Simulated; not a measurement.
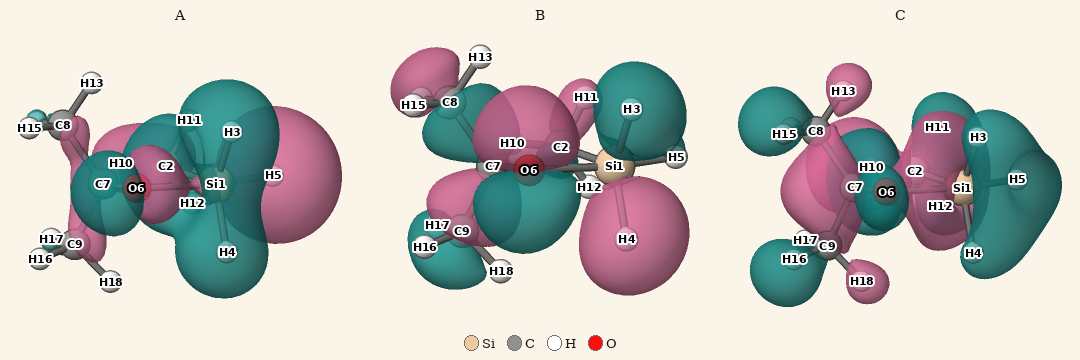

The picture shows: C₄H₁₂OSi. Three frontier orbitals at ±0.06 Å⁻³ᐟ² (teal and pink are the two phases), in no order.

A transition-state structure; geometry: PBE0-D4/def2-TZVP.

Theory: RKS PBE0-D4/def2-TZVPP.

```xyz
18

Si   -1.7264   -0.2993    0.8011
C     0.3183   -0.4997    1.2304
H    -2.4520    0.9605    1.1289
H    -2.3336   -1.4030    0.0047
H    -1.8539   -0.9506    2.1710
O    -1.1847    0.5324   -0.7801
C     0.0879    0.3176   -0.6377
C     0.9318    1.5522   -0.4763
C     0.6723   -0.8007   -1.4576
H     1.3504   -0.3761    0.9016
H     0.2358    0.0879    2.1496
H     0.2089   -1.5653    1.4495
H     0.5470    2.1778    0.3281
H     1.9895    1.3412   -0.3198
H     0.8160    2.1130   -1.4097
H     0.5980   -0.4754   -2.5008
H     1.7174   -1.0056   -1.2276
H     0.0771   -1.7072   -1.3552
```

**Order the three orbitals by energy and name them.**

B is the HOMO−1 (−7.46 eV). It lies mainly on O6 (about 50 %), Si1 (about 10 %), H4 (about 10 %), C7 (about 10 %) and C9 (about 5 %). A is the HOMO (−6.88 eV). By Hirshfeld shares it lies mainly on H5 (about 30 %), Si1 (about 25 %), O6 (about 15 %), C2 (about 10 %) and H3 (about 10 %). C is the LUMO (−1.45 eV). By Hirshfeld shares it lies mainly on C7 (about 30 %), Si1 (about 20 %) and C2 (about 10 %).

**What is the HOMO–LUMO gap?**

5.43 eV between the orbital energies.

Cost: the PBE0-D4/def2-TZVPP run behind this (18 atoms in its input) needed 2.3 s of wall time on one NVIDIA H100 GPU, with 4 threads of AMD EPYC 7R13. Command: `dft run in.yaml --threads 4 --pin off --events-out ev --progress --plain --max-ram 46080MiB --backend cuda --devices 0, --max-vram 37GiB`. The host and GPU were shared, and the program was a development build.
